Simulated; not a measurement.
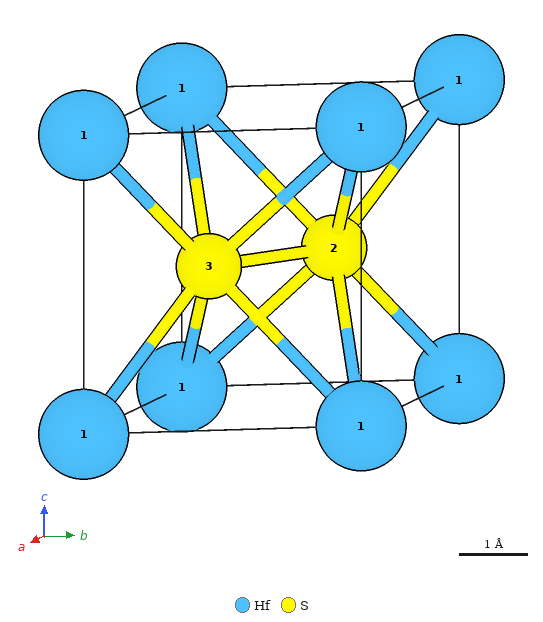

*The input geometry (ball-and-stick view of the cell of the calculation, seen slightly off an axis; atoms are numbered from 1 in the order of the input).*

Near neighbours in the crystal (not all of them lie inside the picture): Hf has 12 S at 3.29 Å; S has 6 Hf at 3.29 Å and 3 S at 2.40 Å.

**Single-point calculation, with input and output: HfS$_{2}$**

- system: HfS$_{2}$ (P6/mmm, 3 atoms in the cell)
- method: DFT PBE, scalar-relativistic, plane waves, PAW, no spin polarisation

The structure was built on a prototype by a generator; it need not be a known phase. It belongs to a series of runs on one base structure; here: AlB2 type (P6/mmm, No. 191). Figures and captions count atoms from 1; the log counts them from 0 in places.

Log:
```
Engine: dft, x86_64-unknown-linux-gnu
Pseudopotentials: kind: paw
Pseudopotential: Hf, paw, valence charge 26, recommended cutoff 420 eV (normal), Hf.paw
Pseudopotential: S, paw, valence charge 6, recommended cutoff 420 eV (normal), S.paw
Functional definition: PBE
  parameter kappa = 0.804
  parameter beta = 0.06672455060314922
  exchange = pbe_x(kappa = kappa, mu = beta*pi^2/3)
  correlation = pbe_c(beta = beta)
Crystal: 3 atoms, lattice volume = 67.339 Å³
Basis set: ecut = 420 eV, 1305 PW (Γ), exchange–correlation on 60×60×64 points (8 copies of the dense FFT grid, shifted against one another)
Bands: 23, of which v1, the nominal top of the filled ones, is band 19 counted from 1 (18 counted from 0)
Symmetry: 24 space group operations
Space group: P6/mmm (ITA 191), of the structure as read, at distance tolerance 4.1e-5 Å
k-points: 21 of 144
Non-local potential: Hf, projectors of the file, l = 0: 3, l = 1: 2, l = 2: 2, l = 3: 3
Non-local potential: S, projectors of the file, l = 0: 2, l = 1: 2, l = 2: 2
PAW form: soft (Blöchl's): semilocal exchange-correlation on the pseudo side does not see the compensation charge
PAW one-centre angular grid: Hf, 590 points (default); XC on 64 Gauss nodes
PAW one-centre angular grid: S, 110 points (default); XC on 64 Gauss nodes
Initial density: superposition of atomic densities (neutral atoms: chi_scale 0, normalization atom), corrected by the library's trained network
Initial wavefunctions: pseudopotential atomic-orbital guess
Functional: x = pbe(κ = 0.804, μ = 0.2195149727645171), c = pbe(β = 0.06672455060314922)
SCF iter   1: F=—  HF=-17522.885058 eV  |F-HF|=—  |Δ(HF+E_count)|=         —  Δρ=7.09e-3  dr2=8.11e-2  ethr=1.77e-3  ⟨swp⟩=5.4  Hψ=1903  notcnv=0
preconditioner: auto → Kerker (q_TF=auto, 2.480 Å⁻¹)  [metal: Δε(μ)=0.078 eV  Ē_g=10.908 eV  σ=0.100 eV  W_gap=0.42  n_scr=20 (ndim 8)  ℏωp=24.8 eV  f_vac=0.000  D(μ)=3.69/eV (n_scr^D=28)]
SCF iter   2: F=—  HF=-17522.874548 eV  |F-HF|=—  |Δ(HF+E_count)|=   1.05e-2  Δρ=2.88e-3  dr2=4.88e-3  ethr=2.13e-4  ⟨swp⟩=1.0  Hψ=651  notcnv=0
SCF iter   3: F=—  HF=-17522.874355 eV  |F-HF|=—  |Δ(HF+E_count)|=   1.93e-4  Δρ=1.40e-3  dr2=1.22e-3  ethr=1.28e-5  ⟨swp⟩=2.0  Hψ=684  notcnv=0
SCF iter   4: F=—  HF=-17522.874363 eV  |F-HF|=—  |Δ(HF+E_count)|=   8.05e-6  Δρ=6.79e-4  dr2=2.46e-4  ethr=3.22e-6  ⟨swp⟩=2.1  Hψ=847  notcnv=0
SCF iter   5: F=—  HF=-17522.874369 eV  |F-HF|=—  |Δ(HF+E_count)|=   6.02e-6  Δρ=1.31e-4  dr2=1.11e-5  ethr=6.48e-7  ⟨swp⟩=2.0  Hψ=787  notcnv=0
SCF iter   6: F=—  HF=-17522.874437 eV  |F-HF|=—  |Δ(HF+E_count)|=   6.73e-5  Δρ=3.63e-5  dr2=9.68e-7  ethr=2.92e-8  ⟨swp⟩=2.0  Hψ=881  notcnv=0
SCF iter   7: F=—  HF=-17522.874437 eV  |F-HF|=—  |Δ(HF+E_count)|=   2.46e-8  Δρ=9.62e-6  dr2=8.33e-8  ethr=2.63e-10  ⟨swp⟩=3.1  Hψ=2153  notcnv=0
SCF iter   8: F=-17522.874437 eV  HF=-17522.874437 eV  |F-HF|=1.19e-8  |Δ(HF+E_count)|=   1.43e-8  Δρ=3.74e-6  dr2=1.56e-8  ethr=2.19e-10  ⟨swp⟩=4.0  Hψ=1614  notcnv=0
SCF 1 converged in 8 iterations: F = -17522.874437 eV  dr2 = 1.56e-8
  greatest PAW one-centre occupation: 0.999 electrons in one spin orbital (limit 2), on the Hf atom at site 0 (counted from 0), in its partial waves of l = 3
SCF converged after 8 iterations
Free energy (F): -17522.874437 eV
Harris-Foulkes:  -17522.874437 eV  (|F-HF|=1.19e-8)
Internal energy: -17522.857092 eV  (E = F + TS)
E sigma→0 (E₀):  -17522.865764 eV
Entropy (-TS):   -0.017344 eV (-5.781 meV/atom)
Fermi energy:    11.291209 eV
--- Per-component energies (eV) ---
  E_band       = -197.451706
  E_kinetic    = 623.550993
  E_local      = -6843.257465  (includes V_loc(G=0)·N_el)
  E_nonlocal   = -1186.879661
  E_hartree    = 3111.480848
  E_xc         = -488.621902
  E_vxc        = -433.656567  (∫ρ·V_xc dr)
  E_paw        = -8124.644841  (= ΣΔE_a)
  E_vpaw       = 1419.832360  (= ΣTr[D̂ρ^β])
  E_aug_tail   = 0.000002  (compensation charges beyond the density's cutoff)
  E_ewald      = -4614.485067
  E_smearing   = -0.017344  (= −TS)
  E_closure    = -0.000000  (closes the sum)
  Σ components = -17522.874437   (vs F -17522.874437, Δ=0.00e0)
--- Forces (eV/Å), atoms counted from 1 ---
  atom   1  Hf     0.00000000     0.00000000     0.00000000
  atom   2  S      0.00000000     0.00000000     0.00000000
  atom   3  S     -0.00000000    -0.00000000    -0.00000000
  max |Σ_I F_I| component: 1.23e-31 eV/Å
--- Stress (GPa, compression-positive) ---
       -1.550361       0.000000       0.000000
       -0.000000      -1.550361       0.000000
        0.000000       0.000000     -21.335772
  P = ⅓ Tr σ = -8.1455 GPa (-81.455 kbar)
--- Band table (eV; the first three rows and the last of 21) ---
  k-point 0: bands = ["-53.1361", "-21.6457", "-21.6260", "-21.6260", "-5.0534", "-3.1448", "-3.1382", "-3.1235", "-3.1235", "-3.1029", "-3.1029", "-3.0954", "1.4000", "5.3471", "5.3471", "5.8753", "8.4559", "9.9327", "9.9327", "10.8368", "11.0773", "11.8943", "11.8943"]
  k-point 1: bands = ["-53.1361", "-21.6500", "-21.6257", "-21.6257", "-4.9701", "-3.1444", "-3.1382", "-3.1240", "-3.1240", "-3.1022", "-3.1022", "-3.0954", "1.4274", "4.6640", "5.4369", "5.4369", "9.3614", "9.3614", "10.1820", "10.5633", "11.4203", "11.4203", "11.9810"]
  k-point 2: bands = ["-53.1360", "-21.6543", "-21.6254", "-21.6254", "-4.8830", "-3.1440", "-3.1382", "-3.1244", "-3.1244", "-3.1016", "-3.1016", "-3.0953", "1.4552", "3.9316", "5.5335", "5.5335", "8.9983", "8.9983", "10.3141", "11.0010", "11.0010", "11.3420", "14.1989"]
  k-point 20: bands = ["-53.1354", "-21.6491", "-21.6438", "-21.6438", "-3.1429", "-3.1400", "-3.1356", "-3.1356", "-3.1030", "-3.1030", "-3.0946", "-2.7399", "-2.7399", "3.7396", "6.6468", "6.6468", "9.3746", "9.3746", "10.5565", "12.5282", "12.7631", "12.7631", "12.7772"]
```

This output came from the following input.

The input:
```yaml
crystal:
  lattice:
    - [4.1604511205, 0.0, 0.0]
    - [-2.0802255602, 3.6030563616, 0.0]
    - [0.0, 0.0, 4.4921814424]
  atoms:
    - { symbol: Hf, position: [0.0, 0.0, 0.0] }
    - { symbol: S, position: [0.3333333333, 0.6666666667, 0.5] }
    - { symbol: S, position: [0.6666666667, 0.3333333333, 0.5] }
basis:
  ecutwfc: 420
kpoints:
  mp_grid: { grid: [6, 6, 4] }
hamiltonian:
  xc: pbe
scf:
  occupations: { method: gaussian, width: 0.1 }
  lower_state_search: "off"
output:
  forces: true
  stress: true
  eigenvalues: true
```

Run as:
```bash
dft run input.yaml --threads 1 --pin off --max-ram 2560MiB --backend cpu --events-out ev --progress --plain --runs-dir out
```

Summary:

| quantity | value |
| --- | --- |
| outcome | converged |
| space group (tolerance 0.01 Å) | P6/mmm (191) |
| electrons treated | 38 |
| free energy | −17522.8744 eV |
| Fermi energy | 11.291 eV |
| gap on the k-point mesh | none (metallic) |
| pressure | −8.15 GPa |
| largest force (length of the vector) | under 0.001 eV/Å |
| hardware | 1 thread of Intel Xeon (Granite Rapids), 192 GiB of memory available, shared host |
| wall time | 1.2 s |
| peak memory | 0.38 GiB |

Spin–orbit coupling is left out, which matters for Hf.
